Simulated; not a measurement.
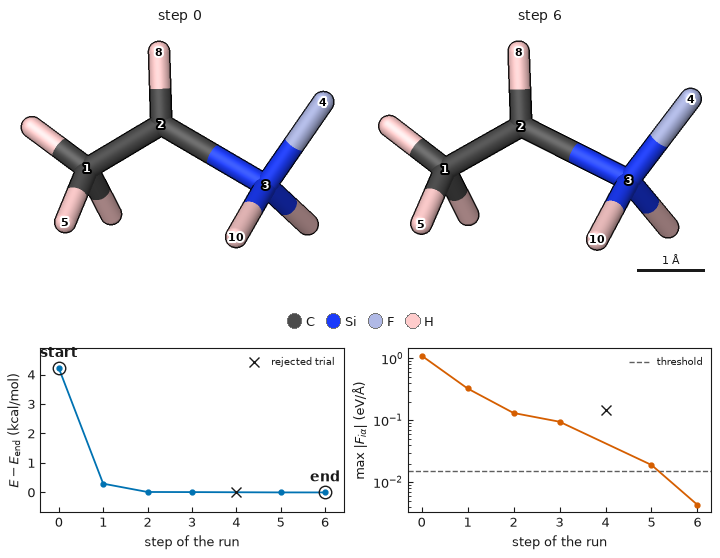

First and last geometry of a relaxation of C2H6FSi (charge +1), with the history of the run. A stick model, seen from a free direction.

The run was meant to prepare an end point of a later path (torsion) calculation, from a guessed geometry; whether the relaxed structure still is that end point isn't judged here.

Method: RKS PBE-D4/def2-SVP.

The input:
```yaml
crystal:
  periodic: [false, false, false]
  atoms:
    - { symbol: C, position_ang: [0.26153, 1.36392, -0.18603] }
    - { symbol: C, position_ang: [0.06365, 0.07287, -0.71194] }
    - { symbol: Si, position_ang: [-0.29394, -1.47082, 0.37671] }
    - { symbol: F, position_ang: [-0.41764, -2.5865, -0.75865] }
    - { symbol: H, position_ang: [1.03172, 1.31804, 0.60724] }
    - { symbol: H, position_ang: [-0.57455, 1.61013, 0.49615] }
    - { symbol: H, position_ang: [0.45612, 2.1653, -0.89489] }
    - { symbol: H, position_ang: [0.1145, -0.05255, -1.78996] }
    - { symbol: H, position_ang: [-1.59627, -1.23936, 0.97137] }
    - { symbol: H, position_ang: [0.91461, -1.69607, 1.14646] }
total_charge: 1
basis:
  gaussian: { orbitals: def2-SVP }
hamiltonian:
  xc: pbe
  dispersion: d4
relax:
  f_tol: 0.015
  max_steps: 40
output:
  orbitals: {}
```

Run as
```bash
dft run input.yaml --threads 1 --pin off --max-ram 2048MiB --backend cpu --events-out ev --progress --plain --runs-dir out
```

> Read the history and describe the run.

It converged. Over 5 accepted moves (6 points after the start) the energy falls by 4.22 kcal/mol. The largest force component goes from 1.1 to 0.0043 eV/Å. The line search rejected the trial step at point 4 of the run, counted from 0. The largest move after the best rigid fit is that of F4, 0.13 Å. By element the largest moves are F 0.13 Å, Si 0.10 Å, H 0.06 Å, C 0.04 Å. Among the contacts that change: Si3–H10 1.450 → 1.499 Å, C2–H8 1.086 → 1.116 Å, C1–C2 1.408 → 1.434 Å, C1–H5 1.107 → 1.128 Å. Among the angles between lasting bonds that change: H9–Si3–H10 123.7° → 115.6°, C2–Si3–F4 100.0° → 106.0°, C1–C2–Si3 123.4° → 128.2°.

| step | E − E(0), kcal/mol | largest force component, eV/Å | note |
| --- | --- | --- | --- |
| 0 | 0.00 | 1.1123 |  |
| 1 | -3.92 | 0.3272 |  |
| 2 | -4.20 | 0.1313 |  |
| 3 | -4.21 | 0.0949 |  |
| 4 | -4.20 | 0.1471 | rejected |
| 5 | -4.22 | 0.0189 |  |
| 6 | -4.22 | 0.0043 |  |

Run time: the PBE-D4/def2-SVP relaxation behind this (10 atoms in its input) needed 21 s on one thread (processor not recorded). The program was a development build.
